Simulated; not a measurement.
The calculation's input:

```
crystal:
  periodic: [false, false, false]
  atoms:
    - {symbol: C, position_ang: [-0.101738, 0.129393, 0.632265]}
    - {symbol: F, position_ang: [2.215880, -0.261477, -0.132417]}
    - {symbol: S, position_ang: [-1.199689, 1.163853, 0.682304]}
    - {symbol: S, position_ang: [1.047486, -1.046050, 0.613998]}
basis:
  gaussian:
    orbitals: def2-TZVPD
total_charge: 1
hamiltonian:
  xc: {name: PBE0}
output:
  forces: true
  orbitals: {seedname: orbitals}
```

Run with:

```sh
dft run input.yaml --threads 1 --pin off --max-ram 2610MiB --events-out events.jsonl --progress --plain --runs-dir runs
```

Geometry: PBE0-D3(BJ)/def2-SVP.

The calculation used isolated molecule in a Gaussian basis; Kohn-Sham density functional theory, functional PBE0.

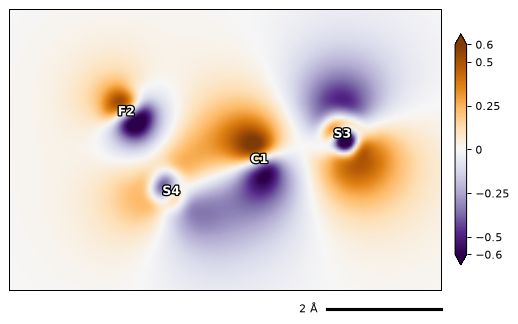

CFS₂ (SMILES FSC#[S+]) (charge +1). The LUMO on the molecular plane (values in Å⁻³ᐟ²; the overall sign is arbitrary).

### Where does this orbital lie, and at what energy?

Its weight (Hirshfeld) is mainly on S3 (about 45 %), C1 (about 25 %), S4 (about 20 %) and F2 (about 10 %); it is symmetric in the molecular plane (an in-plane orbital: σ, lone-pair or in-plane π type). Its energy is −10.51 eV.

Run time: the run behind this (4 atoms in its input) needed 2.9 s on one thread of Intel Xeon 6975P-C (Granite Rapids). The host was shared with other jobs. The program was a development build.
